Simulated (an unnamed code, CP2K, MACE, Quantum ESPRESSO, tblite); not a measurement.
# Fluorite-type ZrO2, displaced supercell (96 atoms) under volume change, by several methods

Aim: pressure against volume for fluorite-type ZrO2, displaced supercell (96 atoms), with plane waves as the reference.

The results are calculated values.

### Step 1. The cell

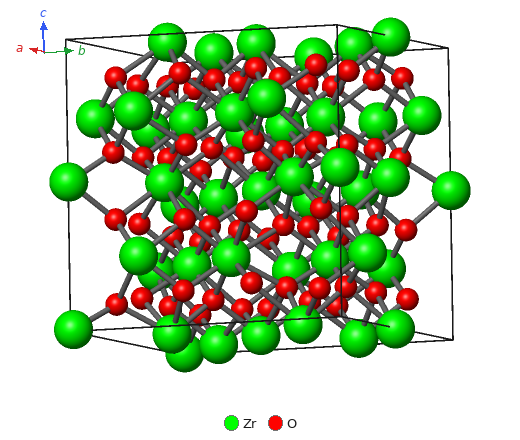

The cell (zirconium green, oxygen red). Some periodic images of atoms are drawn too.

The cell holds 96 atoms (32 Zr and 64 O), with edges of 10.14, 10.14 and 10.14 Å. Recipe: fluorite-type ZrO2 (a = 5.07 Å), 2 x 2 x 2 conventional cells; every coordinate displaced by a Gaussian of 0.09 Å.

Bonds by pair of elements; cutoffs follow the first minimum of g(r), held within bounds set by covalent radii, and pairs that aren't listed don't count as bonded:

```csv
pair A-B,cutoff (Å),bonds,mean length (Å),spread (Å),shortest (Å),B about A,A about B
O-Zr,2.83,256,2.20,0.123,1.88,4,8
```

### Step 2. The reference input

Quantum ESPRESSO 7.5: Kohn-Sham DFT, PBE, SSSP efficiency 1.3.0 pseudopotentials, plane waves. Its input, pw.in, for the unchanged cell:

```
&control
  calculation = 'scf'
  pseudo_dir = './pseudo'
  outdir = './tmp'
  disk_io = 'none'
  tprnfor = .true.
  tstress = .true.
/
&system
  ibrav = 0
  nat = 96
  ntyp = 2
  ecutwfc = 60
  ecutrho = 480
  nosym = .true.
  occupations = 'smearing'
  smearing = 'fd'
  degauss = 0.003675
/
&electrons
  conv_thr = 4.8e-07
  electron_maxstep = 100
  mixing_beta = 0.4
  mixing_mode = 'plain'
  diagonalization = 'david'
/
ATOMIC_SPECIES
Zr 91.224 Zr.upf
O 15.999 O.upf
CELL_PARAMETERS angstrom
10.14000 0.00000 0.00000
0.00000 10.14000 0.00000
0.00000 0.00000 10.14000
ATOMIC_POSITIONS crystal
Zr 0.00108 0.01155 0.00548
O 0.13218 0.12372 0.11893
O 0.38007 0.37397 0.37561
Zr 0.98575 0.24968 0.24693
[... 90 atom lines left out ...]
O 0.87744 0.86482 0.61443
O 0.61146 0.62740 0.86638
K_POINTS gamma
```

```console
$ OMP_NUM_THREADS=1 pw.x -in pw.in > output.txt
```

It took 12 min on 1 MPI rank of Intel Xeon Platinum 8559C (Emerald Rapids), shared host; peak memory 3.5 GiB.

It converged with an r.m.s. force component of 1.9 eV/Å and a pressure of 14 GPa.

### Step 3. Programs and settings

Every level solves the same cells as single points. CPU time is summed over a level's finished runs, on a host shared with the other runs, so it is rough; the force column is the median over cells of the r.m.s. difference of force components from the reference.

```
                level                      basis or training data  k-points  runs finished  CPU time  peak memory (GiB)  force difference (meV/Å)
              QE, PBE     plane waves, SSSP efficiency, 60/480 Ry         Γ         3 of 3    34 min                3.6                 reference
CP2K double zeta, PBE  DZVP-MOLOPT-SR, GTH-PBE potentials, 600 Ry         Γ         3 of 3         -                  -                        65
      tblite GFN1-xTB  tight binding with its own dispersion term         Γ         3 of 3         -                  -                      1123
   MACE MP-0b3 medium          trained on PBE(+U) plane-wave data         -         3 of 3         -                  -                       233
    MACE MPA-0 medium          trained on PBE(+U) plane-wave data         -         3 of 3         -                  -                       259
```

The reference's own r.m.s. force component runs from 1813 to 2097 meV/Å over these cells.

### Step 4. Pressure against volume

The cell is scaled evenly with fractional positions held. The unchanged volume is 10.860 Å³ an atom. Pressures in GPa:

```csv
level,-3 %,0,+3 %
"QE, PBE",22.97,13.86,6.00
"CP2K double zeta, PBE",23.89,14.63,6.65
tblite GFN1-xTB,29.95,24.17,19.22
MACE MP-0b3 medium,28.50,19.00,10.79
MACE MPA-0 medium,31.67,21.47,12.62
```

Energy less that of the unchanged cell at the same level, in meV an atom:

```csv
level,-3 %,+3 %
"QE, PBE",38.18,-20.79
"CP2K double zeta, PBE",38.94,-21.38
tblite GFN1-xTB,54.87,-44.00
MACE MP-0b3 medium,48.06,-30.10
MACE MPA-0 medium,53.80,-34.45
```

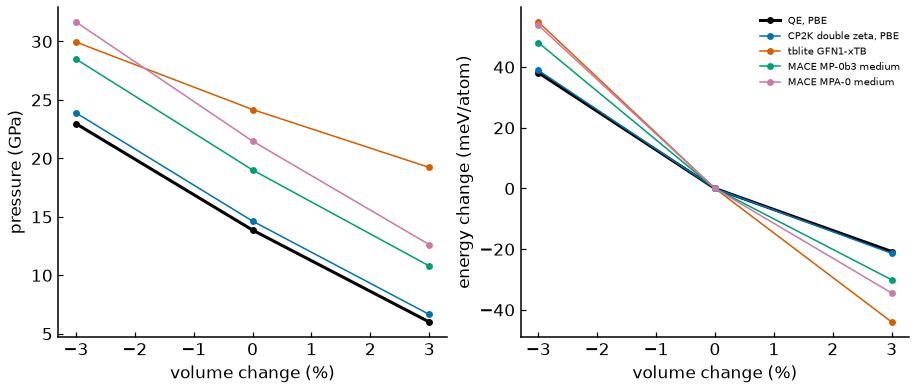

Pressure and energy against volume, by level.

### Step 5. Moduli

From the three volumes nearest the unchanged one: B from the slope of pressure against ln V and from the curvature of the energy, the pressure that the slope of the energy implies, and the volume change at which the printed pressure crosses zero (a dash if it doesn't within the range).

```csv
level,B from pressures (GPa),B from energies (GPa),printed pressure (GPa),pressure from energies (GPa),zero pressure at (%)
"QE, PBE",282.8,285.1,13.86,14.50,-
"CP2K double zeta, PBE",287.4,287.8,14.63,14.83,-
tblite GFN1-xTB,178.8,178.3,24.17,24.31,-
MACE MP-0b3 medium,295.0,294.5,19.00,19.22,-
MACE MPA-0 medium,317.4,317.1,21.47,21.70,-
```

As a check by hand on the reference: from -3 to +3 % the pressure falls by 16.97 GPa while ln V grows by 0.0600, a ratio of 282.8 GPa.

Gap between the highest filled and the lowest empty level on the runs' k-points, in eV:

```csv
level,-3 %,0,+3 %
"QE, PBE",2.02,1.95,1.89
"CP2K double zeta, PBE",1.97,1.90,1.84
```

### Step 6. Outcome

The plane-wave reference (PBE) gives a bulk modulus of 282.8 GPa from its pressures, at a volume where its pressure is 13.86 GPa, and the pressure stays positive over the whole range. Other programs at PBE: CP2K double zeta, PBE 287.4 GPa (+2 %); its pressure lies +0.77 GPa from the reference's. Learned potentials: MACE MP-0b3 medium 295.0 GPa (+4 %) and MACE MPA-0 medium 317.4 GPa (+12 %); their pressures lie +5.14 to +7.61 GPa from the reference's.

Tight binding: tblite GFN1-xTB 178.8 GPa (-37 %); its pressure lies +10.31 GPa from the reference's. The moduli are read at one volume but at unlike pressures, and a cell under tension is as a rule softer than one under compression. Moduli from the energies run from 178 to 317 GPa, within 10 % of those from pressures. The reference's gap falls as the cell grows, from 2.02 eV at -3 % to 1.89 eV at +3 %.

Caveats: Atoms are held in fractional coordinates, so these moduli are upper bounds to relaxed ones. Three points at finite strain give rough moduli, at the given volume rather than at zero pressure. Pressures at a fixed plane-wave cutoff or in a small atom-centred basis hold some basis error. The reference samples only Γ, in a cell whose shortest periodic width is 10 Å. The reference isn't exact: its cutoffs and mesh weren't converged further here. The learned potentials mimic data converged in k, so the sampling error of the reference's coarse mesh counts against them here, while programs on the same mesh share it. Where levels are smeared, the DFT runs use Fermi–Dirac occupations at 580 K (0.05 eV), and energies are free energies.

[Logs are printed without paths, hosts, clocks, repeated set-up lines and the standing remarks that a program may print on its own settings, such as how far it seeks lower states.]

[Hosts, paths, dates, database ids (printed as entryN), source tags and the programs' standing remarks are cut or masked in the printed files.]
